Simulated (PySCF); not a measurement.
C4H8B2GeO

```csv
atom,x (Å),y (Å),z (Å)
Ge,3.0770,-0.1868,0.1267
O,1.4925,-0.9900,-0.1821
B,0.2436,-0.4754,-0.1160
C,-0.9655,-1.4310,-0.4454
C,-2.2367,-0.9726,-0.3881
B,-2.5147,0.5145,-0.0055
C,-1.3219,1.4720,0.3383
C,-0.0475,1.0250,0.2795
H,3.2340,0.9770,-0.8647
H,4.1105,-1.2904,-0.1200
H,3.0963,0.3047,1.5825
H,-0.7622,-2.4753,-0.7213
H,-3.0661,-1.6539,-0.6198
H,-3.6506,0.9375,0.0196
H,-1.5118,2.5164,0.6197
H,0.7738,1.7200,0.5150
```

Geometry: PBE0-D3(BJ)/def2-SVP.

Level of theory: PySCF 2.14.0, PBE0/def2-SVPD, SCF density, gas phase.

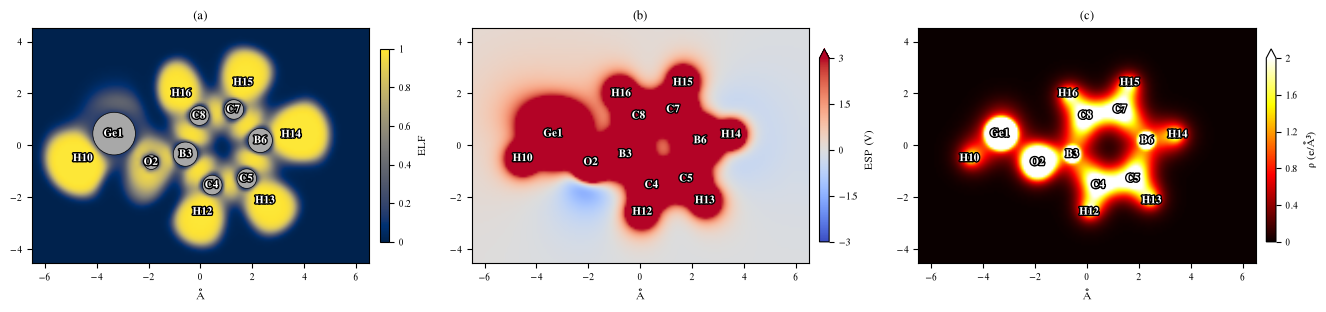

Figure 1. (a) electron localisation function; (b) molecular electrostatic potential; (c) total electron density on the plane of atoms O2, B3 and C4. Grey discs cover the atomic cores in the ELF map.

### Interpret the plot.

The plane passes through Ge, O, B, C and H nuclei. C–C (1.35 Å): ρ is about 2.2 e/Å³ halfway; the ELF peaks at about 0.95 between the atoms (a covalent bond). B–O (1.35 Å): the density is about 2.1 e/Å³ at the midpoint; the ELF peaks at about 0.90 between the atoms; a polar covalent bond. C–B (1.56 Å): ρ is about 1.4 e/Å³ halfway; the ELF peaks at about 1 between the atoms (localised, covalent bonding). Ge–O (1.80 Å): ρ at the midpoint is about 0.89 e/Å³; the ELF peaks at about 0.85 in the valence shell of O, 0.6 Å from its nucleus, and is about 0.35 at the midpoint. C–H (1.10 Å): the density is about 1.9 e/Å³ at the midpoint; the ELF climbs to about 1 towards the hydrogen, as it does in any bond to H (an ordinary covalent bond to hydrogen). The ELF also peaks beside O2, away from the bonds: lone-pair regions. In this plane, outside the dense part of the molecule, the potential is most negative (−1.5 V) near O2.

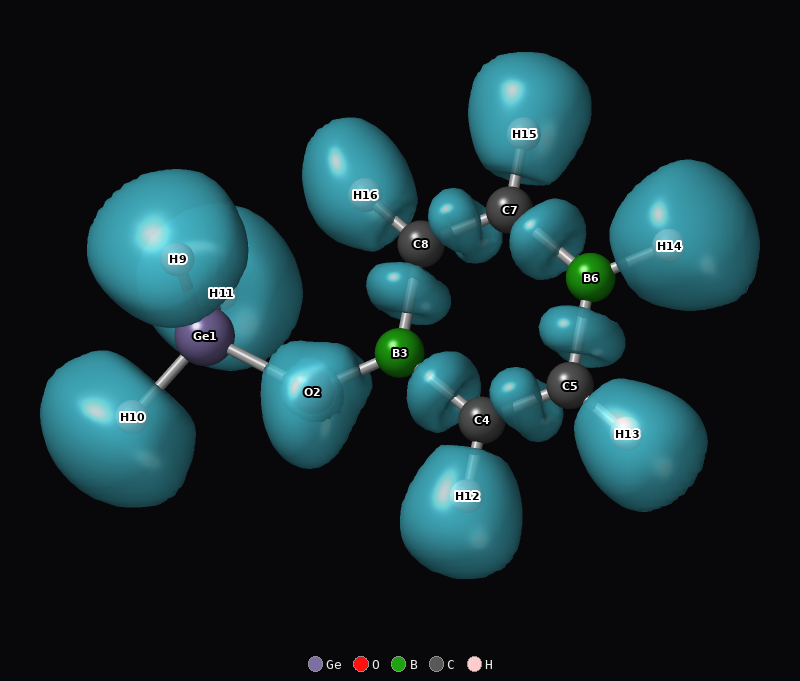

Figure 2. Isosurface of the ELF at 0.75 (cyan), seen at a tilt. Only the valence region is drawn (cores and ρ < 0.01 e/Å³ removed).

### Describe the localisation domains.

The surface consists of four regions between bonded B–C atoms (shared pairs), two regions between bonded C–C atoms (shared pairs), eight regions around hydrogen nuclei and one region on O in which the atom's valence shell and bonds are merged.

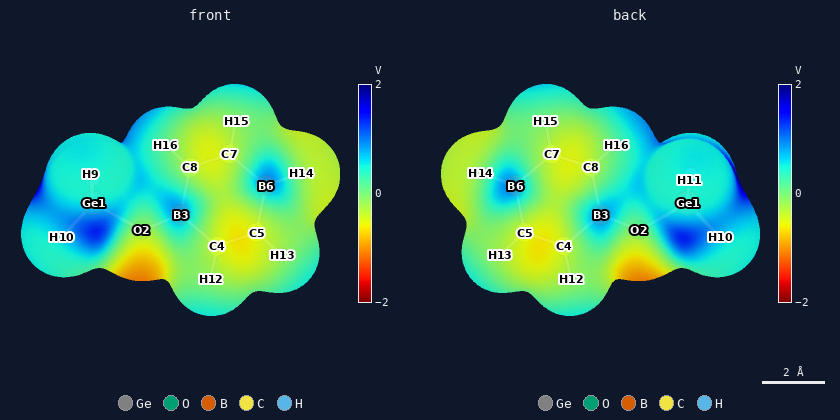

Figure 3. The molecular electrostatic potential painted on the density surface at 0.002 e/bohr³, seen from the front and from behind; the colour scale runs from red (negative) to blue (positive).

### Which sites attract a positive test charge, and which a negative one?

A positive charge is drawn to the negative regions and a negative charge to the positive ones. The most negative region (about −1.1 V) lies over O2, the most positive (about +1.9 V) over Ge1. O2 is a likely acceptor of a hydrogen bond.

### What dipole moment does the calculation give?

Its dipole moment is 2.39 D.

A run of the TDDFT PBE0/def2-SVPD calculation behind this (16 atoms in its input) needed 6.3 min of wall time on one thread of Arm Neoverse V1, with a peak memory of 1.2 GiB. The host was shared with other jobs, which can slow a run.
